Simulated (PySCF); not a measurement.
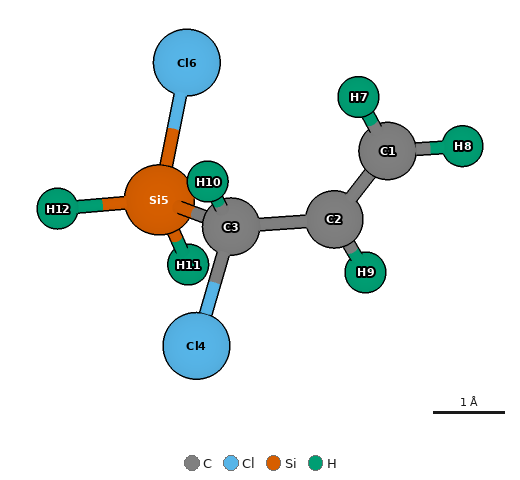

Fig. 1: The structure as given in the input (ball-and-stick view, seen at a tilt; atoms are numbered from 1 in the order of the input). Bond lengths as drawn: Cl–Si 2.07 Å, C–C 1.33 to 1.49 Å, C–Cl 1.81 Å, C–H 1.09 to 1.10 Å, C–Si 1.90 Å and H–Si 1.49 Å.

## Two runs on C3H6Cl2Si

System: C3H6Cl2Si.
Method of run 1: TDDFT PBE0/def2-SVP, vertical, gas phase, core orbitals frozen in the response (PySCF 2.14.0).

The geometry comes from this level: PBE0-D3(BJ)/def2-SVP. Text and figures count atoms from 1; the logs count them from 0 in places.

## Input, run 1
```
{"job": {"kind": "uv", "xc": "PBE0", "basis": "def2-SVP"}, "charge": 0, "multiplicity": 1}
C      1.855020     0.879384     1.043511
C      0.924952    -0.035613     0.764509
C     -0.247373    -0.316974     1.632353
Cl    -0.500523    -2.101222     1.844057
Si    -1.897044     0.273320     0.908140
Cl    -1.804677     2.329098     0.672362
H      1.839057     1.452690     1.975505
H      2.661669     1.095710     0.339327
H      0.963972    -0.592360    -0.179260
H     -0.110578     0.105997     2.639096
H     -2.104226    -0.358913    -0.421154
H     -2.998197    -0.049306     1.852600
```

The first line tells a small driver script what to run in PySCF; the rest is the geometry in Å.

Launched with:
```bash
OMP_NUM_THREADS=1 python <driver script> task.json out
```

Hardware: 1 CPU thread, shared host.

## Output (run 1)
```
coarse grid: 11856 points
cycle   1  E = -1326.6332466231  dE =  4.029e-01  |g| = 3.478e-01  |ddm| = 3.502e+00
cycle   2  E = -1326.6229245133  dE =  1.032e-02  |g| = 4.018e-01  |ddm| = 9.722e-01
cycle   3  E = -1326.6667316101  dE = -4.381e-02  |g| = 7.954e-02  |ddm| = 5.586e-01
cycle   4  E = -1326.6682506542  dE = -1.519e-03  |g| = 3.012e-02  |ddm| = 1.046e-01
cycle   5  E = -1326.6684784593  dE = -2.278e-04  |g| = 7.298e-03  |ddm| = 3.331e-02
cycle   6  E = -1326.6684920186  dE = -1.356e-05  |g| = 1.507e-03  |ddm| = 9.571e-03
cycle   7  E = -1326.6684925753  dE = -5.567e-07  |g| = 5.238e-04  |ddm| = 2.125e-03
final grid: 101280 points
cycle   8  E = -1326.8120951634  dE = -1.461e-05  |g| = 5.391e-03  |ddm| = 1.873e-02
cycle   9  E = -1326.8120917896  dE =  3.374e-06  |g| = 6.454e-03  |ddm| = 1.243e-02
cycle  10  E = -1326.8121031616  dE = -1.137e-05  |g| = 9.206e-04  |ddm| = 7.348e-03
cycle  11  E = -1326.8121033739  dE = -2.123e-07  |g| = 1.975e-04  |ddm| = 1.183e-03
cycle  12  E = -1326.8121033840  dE = -1.006e-08  |g| = 6.234e-05  |ddm| = 2.677e-04
cycle  13  E = -1326.8121033849  dE = -9.722e-10  |g| = 1.922e-05  |ddm| = 8.227e-05
converged SCF energy = -1326.8121033849

Static polarisability (au): isotropic 73.351, principal 57.132 70.835 92.085

Singlet excitations
state   eV       nm        f      main configurations
  1   6.1524    201.5   0.09083   H->L 0.64, H-1->L 0.29
  2   6.6614    186.1   0.05614   H-1->L 0.49, H-2->L 0.18, H->L 0.12
  3   7.0164    176.7   0.03864   H-2->L 0.51, H->L+1 0.20, H-3->L 0.10
  4   7.2610    170.8   0.06353   H->L+1 0.55, H->L+2 0.18, H-2->L 0.09
  5   7.2906    170.1   0.00355   H-3->L 0.47, H->L+2 0.32, H-2->L 0.15
  6   7.3169    169.4   0.18309   H->L+2 0.34, H-3->L 0.23, H->L 0.10
  7   7.6192    162.7   0.02443   H-4->L 0.88
  8   7.8465    158.0   0.03309   H-1->L+1 0.64, H-1->L+2 0.12
  9   7.9958    155.1   0.02724   H->L+3 0.84
 10   8.0322    154.4   0.00326   H-1->L+2 0.46, H-2->L+1 0.20

Triplet excitations (Tamm-Dancoff, eV): 4.0966 5.7464 6.1930 6.7209
```

For run 2 the input was changed thus:
```diff
-"basis": "def2-SVP"
+"basis": "6-31+G*"
```

What does this change do to the results?

The total energy of run 2 is 257.5 kcal/mol lower, which measures the change of settings and not a stability. The HOMO goes from −7.64 to −7.76 eV. The LUMO goes from −0.57 to −0.90 eV. The dipole moment goes from 0.70 to 0.73 D. The lowest excitation goes from 6.15 to 5.95 eV. The strongest computed line goes from 7.32 to 6.97 eV (the strongest in each run, whichever transition that is). Diffuse functions give room to the loosely bound empty orbitals, which lowers the LUMO. The SCF takes 14 iterations against 13. The basis functions go from 126 to 132.

## Output (run 2)
```
coarse grid: 11856 points
cycle   1  E = -1327.2487832586  dE =  4.772e-01  |g| = 3.479e-01  |ddm| = 4.664e+00
cycle   2  E = -1327.2408717293  dE =  7.912e-03  |g| = 3.926e-01  |ddm| = 3.800e+00
cycle   3  E = -1327.2844790143  dE = -4.361e-02  |g| = 7.167e-02  |ddm| = 2.688e+00
cycle   4  E = -1327.2856950473  dE = -1.216e-03  |g| = 2.987e-02  |ddm| = 2.658e-01
cycle   5  E = -1327.2859209596  dE = -2.259e-04  |g| = 6.851e-03  |ddm| = 9.065e-02
cycle   6  E = -1327.2859333693  dE = -1.241e-05  |g| = 1.421e-03  |ddm| = 4.025e-02
cycle   7  E = -1327.2859338714  dE = -5.021e-07  |g| = 4.320e-04  |ddm| = 5.437e-03
final grid: 101280 points
cycle   8  E = -1327.2224650331  dE = -1.372e-05  |g| = 5.874e-03  |ddm| = 5.850e-02
cycle   9  E = -1327.2224606018  dE =  4.431e-06  |g| = 7.177e-03  |ddm| = 2.091e-02
cycle  10  E = -1327.2224747731  dE = -1.417e-05  |g| = 9.641e-04  |ddm| = 1.660e-02
cycle  11  E = -1327.2224750176  dE = -2.445e-07  |g| = 1.993e-04  |ddm| = 3.054e-03
cycle  12  E = -1327.2224750274  dE = -9.759e-09  |g| = 7.278e-05  |ddm| = 7.448e-04
cycle  13  E = -1327.2224750288  dE = -1.415e-09  |g| = 1.711e-05  |ddm| = 2.133e-04
cycle  14  E = -1327.2224750289  dE = -8.276e-11  |g| = 4.299e-06  |ddm| = 9.463e-05
converged SCF energy = -1327.2224750289

Static polarisability (au): isotropic 83.686, principal 65.115 83.241 102.701

Singlet excitations
state   eV       nm        f      main configurations
  1   5.9483    208.4   0.11469   H->L 0.75, H-1->L 0.15
  2   6.4382    192.6   0.03538   H-1->L 0.69
  3   6.6963    185.2   0.03733   H->L+1 0.77, H->L+2 0.14
  4   6.7859    182.7   0.00184   H-2->L 0.49, H->L+2 0.28, H-3->L 0.18
  5   6.9728    177.8   0.24366   H->L+2 0.42, H-2->L 0.13, H->L 0.12
  6   7.1103    174.4   0.01303   H->L+3 0.52, H->L+4 0.25
  7   7.1456    173.5   0.01207   H-3->L 0.63, H-2->L 0.18
  8   7.3458    168.8   0.02473   H->L+4 0.59, H->L+3 0.15, H->L+6 0.12
  9   7.4187    167.1   0.01983   H->L+5 0.76, H-1->L+2 0.11
 10   7.4477    166.5   0.05141   H-4->L 0.44, H-1->L+1 0.34

Triplet excitations (Tamm-Dancoff, eV): 4.0709 5.5823 6.0410 6.3997
```

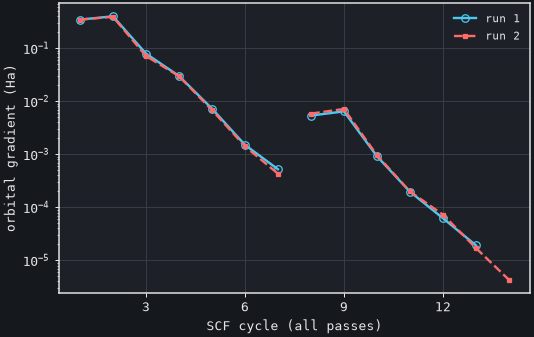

Fig. 2: Convergence of the two runs: orbital gradient against the SCF cycle. A break in a curve parts two SCF passes (coarse and final grid). Run 1 takes 13 cycles in all, and run 2 takes 14.

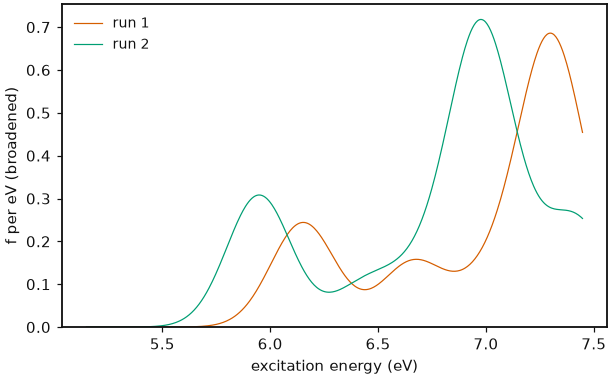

Fig. 3: Absorption of the two runs from their computed states, each broadened by a Gaussian of 0.35 eV full width; the range ends where the shorter list of states ends.

## The two runs side by side

| quantity | run 1 | run 2 |
| --- | --- | --- |
| outcome | converged | converged |
| total energy (hartree) | −1326.812103 | −1327.222475 |
| HOMO (eV) | −7.64 | −7.76 |
| LUMO (eV) | −0.57 | −0.90 |
| dipole moment (D) | 0.70 | 0.73 |
| lowest excitation (eV) | 6.15 | 5.95 |
| SCF iterations | 13 | 14 |
| strongest computed line (eV) | 7.32 | 6.97 |
| basis functions | 126 | 132 |
| wall time (shared host) | 16 s | 20 s |

Hardware used for the timed runs behind this: one thread of Arm Neoverse V1. The machines were shared with other jobs.
